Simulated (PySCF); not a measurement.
```xyz
16

C     1.4792    0.9909    0.1070
C     0.8645    0.3073   -1.1085
C    -0.0760   -0.8378   -0.7297
C    -1.2988   -0.3436    0.0080
C    -1.3870   -0.3653    1.4694
O    -2.0905   -1.2801    0.6794
H     2.0349    0.2743    0.7073
H     2.1641    1.7747   -0.2071
H     0.7081    1.4377    0.7291
H     0.3136    1.0426   -1.6995
H     1.6623   -0.0922   -1.7374
H     0.4482   -1.5658   -0.1076
H    -0.4064   -1.3507   -1.6365
H    -1.8630    0.4257   -0.5182
H    -1.9926    0.3708    1.9869
H    -0.5679   -0.7795    2.0460
```

Geometry: GFN2-xTB.

All numbers below come from PBE0/def2-SVPD, SCF density, gas phase (PySCF).

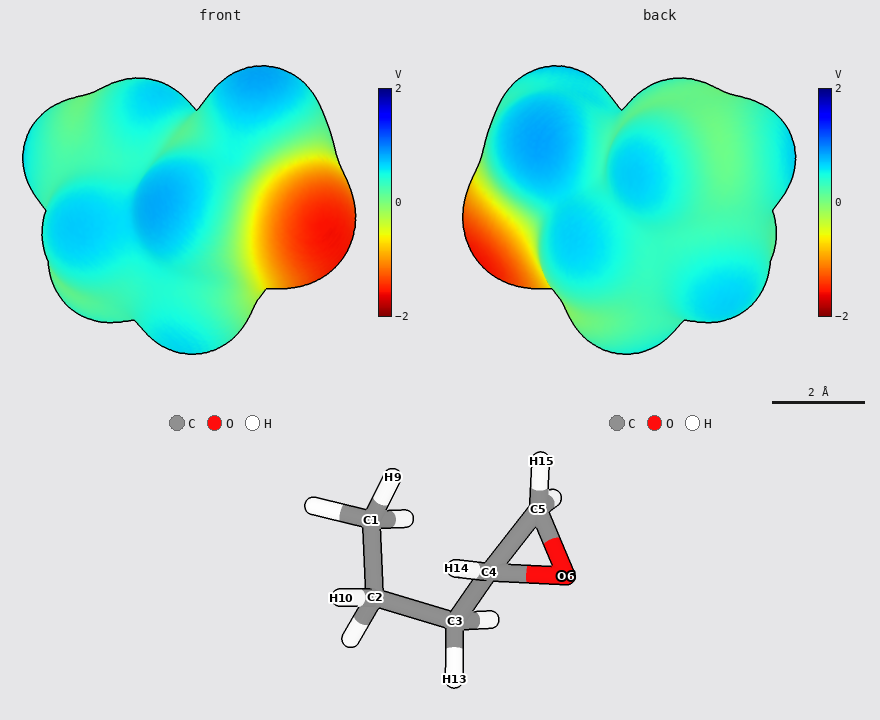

C5H10O. The electrostatic potential painted on the density surface at 0.002 e/bohr³, seen from the front and from behind; the colour scale runs from red (negative) to blue (positive). The bare structure is drawn below in the same view.

Describe the electrostatic potential map.

The most negative region (about −1.6 V, or −37 kcal/mol for a unit charge) lies over O6, the most positive (about +0.8 V, or +18 kcal/mol for a unit charge) over H14, H15 and H16. O6 is a likely acceptor of a hydrogen bond.

The TDDFT PBE0/def2-SVPD run behind this (16 atoms in its input) needed 83 s on one thread (processor not recorded).
